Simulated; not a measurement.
# Nudged elastic band, with input and output: GaN$_{2}$H$_{7}$O

The run: nudged elastic band of GaN$_{2}$H$_{7}$O. Method and program: RKS revPBE-D4/def2-SVP.

It belongs to a series of runs on one base structure; here: band between the two ends.

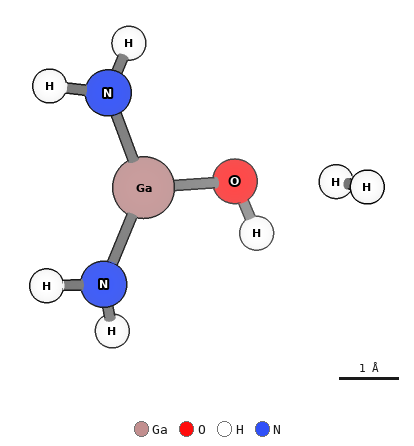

Fig. 1: The structure as given in the input (ball-and-stick view, seen on its broad side). Sticks mark near contacts. Bond lengths as drawn: Ga–N 1.84 to 1.85 Å, Ga–O 1.82 Å, H–H 0.77 Å, H–N 1.02 Å and H–O 0.97 Å.

## The input
```yaml
crystal:
  periodic: [false, false, false]
  atoms:
    - { symbol: Ga, position_ang: [-0.034617, -0.24387, -0.226896] }
    - { symbol: O, position_ang: [0.097192, -0.067064, 1.58182] }
    - { symbol: H, position_ang: [-0.777499, 0.021785, 2.000994] }
    - { symbol: "N", position_ang: [1.566291, -0.114788, -1.119045] }
    - { symbol: H, position_ang: [1.662705, -0.547102, -2.041421] }
    - { symbol: H, position_ang: [2.411769, -0.289269, -0.568374] }
    - { symbol: "N", position_ang: [-1.685385, -0.213597, -1.056408] }
    - { symbol: H, position_ang: [-2.478774, -0.615326, -0.54686] }
    - { symbol: H, position_ang: [-1.728343, -0.528185, -2.030988] }
    - { symbol: H, position_ang: [0.064996, 3.109874, 1.995886] }
    - { symbol: H, position_ang: [0.140764, 2.350142, 1.90619] }
basis:
  gaussian: { orbitals: def2-SVP }
hamiltonian:
  xc: revpbe
  dispersion: d4
neb:
  order_check: false
  images: 5
  f_tol: 0.05
  max_iterations: 60
  final_atoms:
    - { symbol: Ga, position_ang: [0.19234002, 0.88022171, -0.30933024] }
    - { symbol: O, position_ang: [-0.11758259, 0.08275702, 1.7837938] }
    - { symbol: H, position_ang: [-0.96186594, -0.18799593, 1.27422219] }
    - { symbol: "N", position_ang: [1.58668052, -0.0391243, -1.11871978] }
    - { symbol: H, position_ang: [1.55781172, -1.06249351, -1.07071862] }
    - { symbol: H, position_ang: [2.53819908, 0.26061725, -0.88156337] }
    - { symbol: "N", position_ang: [-1.50762955, -0.02830354, -0.40279858] }
    - { symbol: H, position_ang: [-1.53875112, -0.84092424, -1.0319289] }
    - { symbol: H, position_ang: [-2.31276263, 0.56137102, -0.64785312] }
    - { symbol: H, position_ang: [0.20936336, 2.43901393, -0.08348803] }
    - { symbol: H, position_ang: [-0.40670386, 0.79746057, 2.38328266] }
  initial_path:
    images:
      - { positions_ang: [[-0.034617, -0.24387, -0.226896], [0.097192, -0.067064, 1.58182], [-0.777499, 0.021785, 2.000994], [1.566291, -0.114788, -1.119045], [1.662705, -0.547102, -2.041421], [2.411769, -0.289269, -0.568374], [-1.685385, -0.213597, -1.056408], [-2.478774, -0.615326, -0.54686], [-1.728343, -0.528185, -2.030988], [0.064996, 3.109874, 1.995886], [0.140764, 2.350142, 1.90619]] }
      - { positions_ang: [[-0.02413555, -0.16236587, -0.14470739], [0.06933939, 0.01073644, 1.77227311], [-0.81720714, -0.01089332, 2.17310117], [1.59768316, -0.10847186, -1.06398939], [1.81300698, -0.71022738, -1.73993433], [2.31483337, 0.07109059, -0.81407922], [-1.68424677, -0.15983491, -1.01458152], [-2.43924538, -0.6934993, -0.61948896], [-1.79413382, -0.11340985, -1.89372568], [0.07910384, 2.67736203, 1.48712118], [0.12410093, 2.06211343, 1.75290904]] }
      - { positions_ang: [[-0.0136541, -0.08086173, -0.06251878], [0.04148678, 0.08853688, 1.96272621], [-0.85691528, -0.04357164, 2.34520834], [1.62907531, -0.10215573, -1.00893379], [1.96330896, -0.87335276, -1.43844765], [2.21789773, 0.43145019, -1.05978444], [-1.68310855, -0.10607282, -0.97275504], [-2.39971677, -0.7716726, -0.69211792], [-1.85992465, 0.3013653, -1.75646336], [0.09321168, 2.24485006, 0.97835636], [0.10743787, 1.77408486, 1.59962808]] }
      - { positions_ang: [[-0.00317265, 0.0006424, 0.01966983], [0.01363417, 0.16633732, 2.15317932], [-0.89662342, -0.07624995, 2.5173155], [1.66046747, -0.09583959, -0.95387818], [2.11361095, -1.03647814, -1.13696098], [2.1209621, 0.79180978, -1.30548967], [-1.68197032, -0.05231073, -0.93092856], [-2.36018815, -0.8498459, -0.76474687], [-1.92571547, 0.71614045, -1.61920104], [0.10731952, 1.81233808, 0.46959154], [0.0907748, 1.48605629, 1.44634712]] }
      - { positions_ang: [[0.06199824, 0.29383551, -0.08999686], [-0.03010475, 0.13847722, 2.03005081], [-0.91837093, -0.11349861, 2.10295107], [1.63587182, -0.07693449, -1.00882538], [1.92834454, -1.04514993, -1.11488019], [2.26004109, 0.6147456, -1.1641809], [-1.62385673, -0.04430833, -0.75488523], [-2.08637581, -0.84687202, -0.85380755], [-2.05473119, 0.66455064, -1.2954184], [0.14133414, 2.02123003, 0.28523168], [-0.07505142, 1.25652438, 1.75865896]] }
      - { positions_ang: [[0.12716913, 0.58702861, -0.19966355], [-0.07384367, 0.11061712, 1.9069223], [-0.94011843, -0.15074727, 1.68858663], [1.61127617, -0.05802939, -1.06377258], [1.74307813, -1.05382172, -1.09279941], [2.39912009, 0.43768143, -1.02287213], [-1.56574314, -0.03630594, -0.57884191], [-1.81256346, -0.84389813, -0.94286823], [-2.18374691, 0.61296083, -0.97163576], [0.17534875, 2.23012198, 0.10087183], [-0.24087764, 1.02699248, 2.07097081]] }
      - { positions_ang: [[0.19234002, 0.88022171, -0.30933024], [-0.11758259, 0.08275702, 1.7837938], [-0.96186594, -0.18799593, 1.27422219], [1.58668052, -0.0391243, -1.11871978], [1.55781172, -1.06249351, -1.07071862], [2.53819908, 0.26061725, -0.88156337], [-1.50762955, -0.02830354, -0.40279858], [-1.53875112, -0.84092424, -1.0319289], [-2.31276263, 0.56137102, -0.64785312], [0.20936336, 2.43901393, -0.08348803], [-0.40670386, 0.79746057, 2.38328266]] }
```

Hardware: 4 threads of Arm Neoverse V2, 24 GiB of memory available, shared host.

Launched with:
```bash
dft run input.yaml --threads 4 --pin off --max-ram 5120MiB --backend cpu --events-out ev --progress --plain --runs-dir out
```

## The program's output
```
Engine: dft, aarch64-unknown-linux-gnu
Functional definition: revPBE
  parameter kappa = 1.245
  parameter beta = 0.06672455060314922
  exchange = pbe_x(kappa = kappa, mu = beta*pi^2/3)
  correlation = pbe_c(beta = beta)
1248 factors; their error is unknown
mean field evaluation 1: about -57482.8871 eV, gradient 1.1e2 eV
mean field evaluation 2: about -57410.5223 eV, gradient 2.0e2 eV
mean field evaluation 4: about -57502.6214 eV, gradient 2.7e1 eV
mean field evaluation 8: about -57504.1347 eV, gradient 2.3e-1 eV
mean field evaluation 16: about -57504.0807 eV, gradient 2.3e-4 eV
mean field -57504.08065685 eV, -2113.2359864734 hartree, gradient 5.0e-5 eV, S^2 0.000000; 0 other end points of the search recorded, 0 dependent functions left out
the calculation of the forces begins
reference -57504.08071023 eV, -2113.2359884350 hartree; 30, 30 occupied and 79, 79 virtual orbitals, 1248 factors
1248 factors; their error is unknown
mean field evaluation 32: about -57504.2941 eV, gradient 1.6e-3 eV
mean field -57504.29409309 eV, -2113.2438301106 hartree, gradient 4.6e-5 eV, S^2 0.000000; 0 other end points of the search recorded, 0 dependent functions left out
[... from here on the field's lines of each further geometry are left out, up to the last ...]
NEB iter   1: max|band force component| = 2.267e1 eV/Å  barrier→ = 3.6955 eV  barrier← = 3.9872 eV  Δτ_max = 0.2000 Å  (194 SCF iters)
NEB iter   2: max|band force component| = 1.735e0 eV/Å  barrier→ = 1.3134 eV  barrier← = 1.6051 eV  Δτ_max = 0.2000 Å  (173 SCF iters)
NEB iter   3: max|band force component| = 6.215e-1 eV/Å  barrier→ = 1.0017 eV  barrier← = 1.2934 eV  Δτ_max = 0.1970 Å  (161 SCF iters)
NEB iter   4: max|band force component| = 5.765e-1 eV/Å  barrier→ = 0.8153 eV  barrier← = 1.1070 eV  Δτ_max = 0.1966 Å  (153 SCF iters)
NEB iter   5: max|band force component| = 4.894e-1 eV/Å  barrier→ = 0.5652 eV  barrier← = 0.8569 eV  CI = image 3  Δτ_max = 0.1975 Å  (150 SCF iters)
NEB iter   6: max|band force component| = 8.043e-1 eV/Å  barrier→ = 0.7482 eV  barrier← = 1.0400 eV  CI = image 3  Δτ_max = 0.0996 Å  (154 SCF iters)
NEB iter   7: max|band force component| = 6.676e-1 eV/Å  barrier→ = 0.8001 eV  barrier← = 1.0918 eV  CI = image 3  Δτ_max = 0.0993 Å  (144 SCF iters)
NEB iter   8: max|band force component| = 4.630e-1 eV/Å  barrier→ = 0.9317 eV  barrier← = 1.2234 eV  CI = image 3  Δτ_max = 0.1013 Å  (146 SCF iters)
NEB iter   9: max|band force component| = 2.520e-1 eV/Å  barrier→ = 0.9803 eV  barrier← = 1.2720 eV  CI = image 3  Δτ_max = 0.0703 Å  (144 SCF iters)
NEB iter  10: max|band force component| = 2.066e-1 eV/Å  barrier→ = 0.9707 eV  barrier← = 1.2624 eV  CI = image 3  Δτ_max = 0.0332 Å  (140 SCF iters)
NEB iter  11: max|band force component| = 1.016e-1 eV/Å  barrier→ = 0.9648 eV  barrier← = 1.2565 eV  CI = image 3  Δτ_max = 0.0631 Å  (140 SCF iters)
NEB iter  12: max|band force component| = 8.916e-2 eV/Å  barrier→ = 0.9617 eV  barrier← = 1.2535 eV  CI = image 3  Δτ_max = 0.0987 Å  (140 SCF iters)
NEB iter  13: max|band force component| = 2.706e-1 eV/Å  barrier→ = 0.9582 eV  barrier← = 1.2500 eV  CI = image 3  Δτ_max = 0.0500 Å  (136 SCF iters)
NEB iter  14: max|band force component| = 5.814e-2 eV/Å  barrier→ = 0.9553 eV  barrier← = 1.2470 eV  CI = image 3  Δτ_max = 0.0616 Å  (139 SCF iters)
NEB iter  15: max|band force component| = 3.835e-2 eV/Å  barrier→ = 0.9528 eV  barrier← = 1.2445 eV  CI = image 3  Δτ_max = 0.0616 Å  (136 SCF iters)
NEB iter  16: max|band force component| = 7.098e-2 eV/Å  barrier→ = 0.9512 eV  barrier← = 1.2429 eV  CI = image 3  Δτ_max = 0.0908 Å  (29 SCF iters)
NEB iter  17: max|band force component| = 3.389e-2 eV/Å  barrier→ = 0.9504 eV  barrier← = 1.2421 eV  CI = image 3  Δτ_max = 0.0402 Å  (148 SCF iters)
NEB iter  18: max|band force component| = 5.642e-2 eV/Å  barrier→ = 0.9504 eV  barrier← = 1.2421 eV  CI = image 3  Δτ_max = 0.0201 Å  (30 SCF iters)
the calculation of the forces begins
reference -57504.12102108 eV, -2113.2374698316 hartree; 30, 30 occupied and 79, 79 virtual orbitals, 1248 factors
1248 factors; their error is unknown
mean field evaluation 800: about -57503.1022 eV, gradient 1.5e-1 eV
mean field -57503.04669060 eV, -2113.1979889146 hartree, gradient 1.3e-5 eV, S^2 0.000000; 1 other end points of the search recorded, 0 dependent functions left out
the calculation of the forces begins
reference -57503.04674329 eV, -2113.1979908509 hartree; 30, 30 occupied and 79, 79 virtual orbitals, 1248 factors
NEB iter  19: max|band force component| = 2.854e-2 eV/Å  barrier→ = 0.9499 eV  barrier← = 1.2416 eV  CI = image 3  Δτ_max = 0.0000 Å  (281 SCF iters)
```

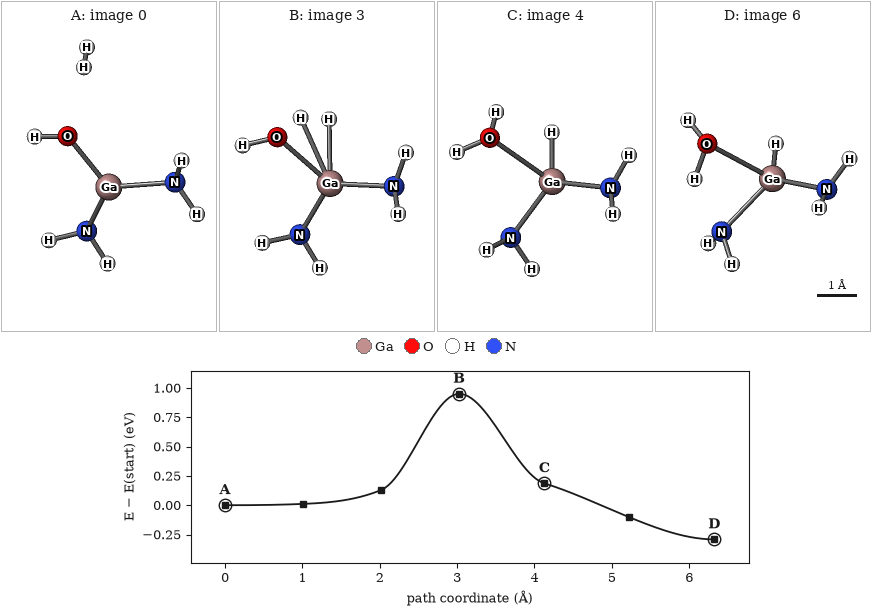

Fig. 2: Images of the last band (counted from 0; ball-and-stick, seen at a tilt) above the energy along the path; the line is a cubic interpolation that uses the forces. The highest image is number 3, 0.950 eV above the start and 1.242 eV above the end (the climbing image); the end lies 0.292 eV below the start. The path is 6.32 Å long. The band converged in 19 iterations.

```
Total energy: -57503.62107100 eV, -2113.2190970051 hartree
Atom 0 at    -0.011857     0.334255    -0.173503 Å, force    -0.004743    -0.000822    -0.001526 eV/Å
Atom 1 at     0.020780     0.086035     1.832558 Å, force     0.001051     0.007320    -0.001233 eV/Å
Atom 2 at    -0.867555    -0.069316     2.212782 Å, force     0.001013    -0.003225    -0.000515 eV/Å
Atom 3 at     1.569259     0.144232    -1.119849 Å, force    -0.008664     0.001252     0.009761 eV/Å
Atom 4 at     1.751278    -0.807065    -1.460720 Å, force     0.002638     0.001289    -0.000975 eV/Å
Atom 5 at     2.400169     0.455804    -0.604490 Å, force     0.002737    -0.003011    -0.003701 eV/Å
Atom 6 at    -1.709222     0.065339    -0.850396 Å, force     0.019818    -0.005626     0.006534 eV/Å
Atom 7 at    -2.389307    -0.447431    -0.282576 Å, force    -0.003213     0.001567    -0.007300 eV/Å
Atom 8 at    -1.781962    -0.239418    -1.825234 Å, force    -0.009083     0.003628     0.002032 eV/Å
Atom 9 at     0.170038     2.027792     0.706311 Å, force    -0.000116    -0.000824     0.001035 eV/Å
Atom 10 at     0.087477     1.312372     1.460016 Å, force    -0.001438    -0.001548    -0.004114 eV/Å
Dipole moment:    -0.221643    -0.436698     0.080671 e Å
this run last wrote the band of iteration 19 to [file]; this run last wrote the band within `neb.f_tol` of iteration 17 to [file]
```

## The last band as extended XYZ (Å, eV, eV/Å)
```
11
Properties=species:S:1:pos:R:3:forces:R:3 image=0 energy=-57504.57087
Ga   -0.0346   -0.2439   -0.2269   -0.0016   0.0036   0.0038
O     0.0972   -0.0671    1.5818    0.0076  -0.0028  -0.0159
H    -0.7775    0.0218    2.0010   -0.0088   0.0012   0.0081
N     1.5663   -0.1148   -1.1190    0.0093   0.0031  -0.0025
H     1.6627   -0.5471   -2.0414   -0.0036   0.0009   0.0089
H     2.4118   -0.2893   -0.5684   -0.0040  -0.0027  -0.0040
N    -1.6854   -0.2136   -1.0564   -0.0147  -0.0204   0.0032
H    -2.4788   -0.6153   -0.5469    0.0163   0.0125  -0.0137
H    -1.7283   -0.5282   -2.0310   -0.0002   0.0049   0.0125
H     0.0650    3.1099    1.9959    0.0005  -0.0139  -0.0009
H     0.1408    2.3501    1.9062   -0.0009   0.0137   0.0006
11
Properties=species:S:1:pos:R:3:forces:R:3 image=1 energy=-57504.55983
Ga   -0.0500   -0.2307   -0.1148   -0.0009  -0.0048  -0.0040
O     0.0755   -0.2714    1.7025   -0.0002   0.0010  -0.0006
H    -0.7968   -0.1770    2.1265    0.0024   0.0018  -0.0013
N     1.5500    0.0275   -0.9840    0.0003  -0.0041   0.0013
H     1.6753   -0.3744   -1.9168   -0.0024   0.0060  -0.0075
H     2.3925   -0.1433   -0.4269    0.0009  -0.0142  -0.0004
N    -1.7025   -0.1242   -0.9321    0.0031  -0.0054  -0.0038
H    -2.4853   -0.6207   -0.4968    0.0000  -0.0022  -0.0016
H    -1.7420   -0.2666   -1.9458   -0.0013  -0.0046  -0.0015
H     0.1480    2.8864    1.3223   -0.0013   0.0155   0.0129
H     0.1743    2.1570    1.5608   -0.0006   0.0110   0.0065
11
Properties=species:S:1:pos:R:3:forces:R:3 image=2 energy=-57504.44173
Ga   -0.0386   -0.1038   -0.0456   -0.0124  -0.1486   0.0410
O     0.0398   -0.2541    1.7799    0.0071  -0.1082  -0.0166
H    -0.8462   -0.1703    2.1794    0.0125  -0.0264  -0.0073
N     1.5277    0.1461   -1.0035   -0.0131   0.0021   0.0231
H     1.7453   -0.6192   -1.6522   -0.0013   0.0470  -0.0574
H     2.3604    0.2951   -0.4221   -0.0150  -0.0552   0.0589
N    -1.7001   -0.0308   -0.8411    0.0218  -0.0330   0.0064
H    -2.4702   -0.5304   -0.3890   -0.0362  -0.0221  -0.0264
H    -1.7595   -0.1558   -1.8556   -0.0121   0.0220  -0.0043
H     0.1994    2.4292    0.8123    0.0149   0.1282   0.0331
H     0.1810    1.8568    1.3323    0.0339   0.1942  -0.0505
11
Properties=species:S:1:pos:R:3:forces:R:3 image=3 energy=-57503.62102
Ga   -0.0119    0.3343   -0.1735   -0.0047  -0.0008  -0.0015
O     0.0208    0.0860    1.8326    0.0011   0.0073  -0.0012
H    -0.8676   -0.0693    2.2128    0.0010  -0.0032  -0.0005
N     1.5693    0.1442   -1.1198   -0.0087   0.0013   0.0098
H     1.7513   -0.8071   -1.4607    0.0026   0.0013  -0.0010
H     2.4002    0.4558   -0.6045    0.0027  -0.0030  -0.0037
N    -1.7092    0.0653   -0.8504    0.0198  -0.0056   0.0065
H    -2.3893   -0.4474   -0.2826   -0.0032   0.0016  -0.0073
H    -1.7820   -0.2394   -1.8252   -0.0091   0.0036   0.0020
H     0.1700    2.0278    0.7063   -0.0001  -0.0008   0.0010
H     0.0875    1.3124    1.4600   -0.0014  -0.0015  -0.0041
11
Properties=species:S:1:pos:R:3:forces:R:3 image=4 energy=-57504.38447
Ga    0.0226    0.7173   -0.3046    0.0033   0.0823  -0.0602
O    -0.0718    0.0668    1.8960   -0.0068  -0.0181   0.0094
H    -1.0099   -0.0741    2.1325   -0.0496   0.0032  -0.0199
N     1.5426    0.0621   -1.1400   -0.0049  -0.0210   0.0079
H     1.6141   -0.9133   -1.4407   -0.0268  -0.0231   0.0119
H     2.4503    0.3780   -0.7850    0.0101  -0.0096  -0.0464
N    -1.7300    0.1512   -0.7518    0.0251   0.0160   0.0322
H    -1.9995   -0.7549   -0.3465    0.0759  -0.0683  -0.0167
H    -1.8509    0.0340   -1.7674   -0.0136   0.0305   0.0181
H     0.2124    2.1693    0.3411   -0.0005   0.0425  -0.0884
H     0.0593    1.0262    2.0613   -0.0121  -0.0343   0.1522
11
Properties=species:S:1:pos:R:3:forces:R:3 image=5 energy=-57504.67338
Ga    0.1037    0.7883   -0.3013    0.0189   0.0151   0.0086
O    -0.1285    0.0616    1.8544   -0.0072   0.0066  -0.0025
H    -1.0966   -0.0228    1.6733   -0.0218   0.0257  -0.1313
N     1.5675    0.0100   -1.1286    0.0004  -0.0209   0.0015
H     1.5728   -0.9895   -1.3485   -0.0044  -0.0218   0.0292
H     2.5056    0.2983   -0.8364    0.0137  -0.0157  -0.0142
N    -1.6423    0.0436   -0.4989    0.0259  -0.0331   0.0671
H    -1.6423   -0.9745   -0.6453    0.1002  -0.0681  -0.0814
H    -2.1481    0.4184   -1.3135   -0.0855   0.0908   0.1269
H     0.2059    2.3077    0.1263   -0.0047   0.0435  -0.0691
H    -0.0586    0.9215    2.3135   -0.0355  -0.0221   0.0651
11
Properties=species:S:1:pos:R:3:forces:R:3 image=6 energy=-57504.86260
Ga    0.1923    0.8802   -0.3093    0.0027   0.0155   0.0051
O    -0.1176    0.0828    1.7838    0.0047   0.0110   0.0124
H    -0.9619   -0.1880    1.2742   -0.0088  -0.0061  -0.0157
N     1.5867   -0.0391   -1.1187    0.0174   0.0228   0.0024
H     1.5578   -1.0625   -1.0707   -0.0035  -0.0235   0.0013
H     2.5382    0.2606   -0.8816   -0.0147  -0.0016  -0.0038
N    -1.5076   -0.0283   -0.4028   -0.0127  -0.0120  -0.0132
H    -1.5388   -0.8409   -1.0319   -0.0024   0.0095   0.0078
H    -2.3128    0.5614   -0.6479    0.0111  -0.0047   0.0041
H     0.2094    2.4390   -0.0835    0.0002  -0.0071  -0.0025
H    -0.4067    0.7975    2.3833    0.0059  -0.0038   0.0023
```

## Results in brief

```json
{"quantity": "outcome", "value": "converged"}
{"quantity": "highest image above the start", "value": "0.950 eV"}
{"quantity": "highest image above the end", "value": "1.242 eV"}
{"quantity": "wall time", "value": "1.7 min (CPU time 5.9 min)"}
{"quantity": "peak memory", "value": "0.14 GiB"}
```

## Remarks

Whether the highest image is a saddle point, and of what order, was not checked.
